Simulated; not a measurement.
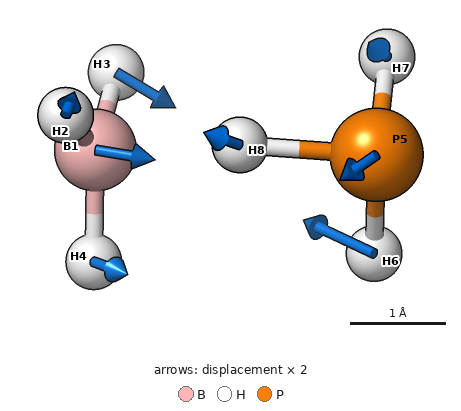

This is a relaxation of BPH₆. The starting structure is drawn; blue arrows show the displacements, 2 times their true length. The two geometries are superimposed by the best rigid fit.

Style: ball-and-stick. Shown face on.

The run was meant to prepare an end point of a later path (reaction) calculation, from a guessed geometry; whether the relaxed structure still is that end point isn't judged here.

Computed with RKS LDA/6-31G* in the program. (no spin polarisation; force threshold 0.03 eV/Å; at most 50 steps)

Question: Which element moves most?

Answer: Hydrogen: up to 0.55 Å, against 0.33 Å for boron.

Question: What did the optimiser do to the structure, and how much energy did it gain?

Answer: The largest move after the best rigid fit is that of H6, 0.55 Å. By element the largest moves are H 0.55 Å, B 0.33 Å, P 0.28 Å. Some distances before and after: B1–P5 3.093 → 2.542 Å, B1–H8 1.799 → 1.463 Å, P5–H8 1.444 → 1.508 Å, B1–H2 1.198 → 1.220 Å. New bonds form, among them: B1–H8 (1.80 → 1.46 Å). Among the angles between lasting bonds that change: H6–P5–H8 93.6° → 99.5°, H2–B1–H3 119.6° → 116.3°. The energy falls by 3.99 kcal/mol in 10 geometry steps. Largest force component: 0.56 eV/Å at the start, 0.016 eV/Å at the end. The run took 8 s on 1 thread of Intel(R) Xeon(R) 6975P-C (Granite Rapids), on a shared host, peak memory 0.12 GiB.
